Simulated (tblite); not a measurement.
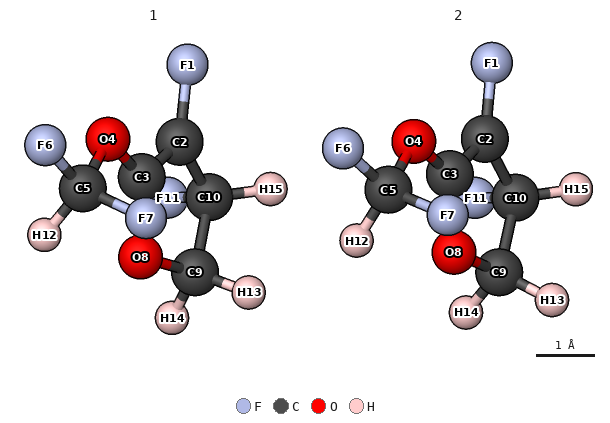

Two geometries of C$_{5}$H$_{4}$F$_{4}$O$_{2}$, drawn at one scale. One is the start of a relaxation, the other its converged end. A ball-and-stick model, seen from a free direction.

All numbers below come from GFN2-xTB geometry optimisation, gas phase in tblite. 

Which geometry has the lower energy?

Structure 2 is the relaxed one. Over 54 geometry steps the energy falls by 0.196 eV. The largest move after the best rigid fit is that of H14, 0.22 Å. By element the largest moves are H 0.22 Å, O 0.19 Å, F 0.17 Å, C 0.08 Å. Some distances before and after: O4–C5 1.408 → 1.368 Å, C2–C10 1.461 → 1.499 Å, C3–O8 1.392 → 1.358 Å, C10–F11 1.359 → 1.385 Å. Bond angles that change, for instance: O4–C3–O8 122.9° → 118.5°, C2–C3–O4 123.6° → 127.8°, C3–O8–C9 103.7° → 107.8°. Cost: 0.57 s on 1 thread of Arm Neoverse N1 (shared host).
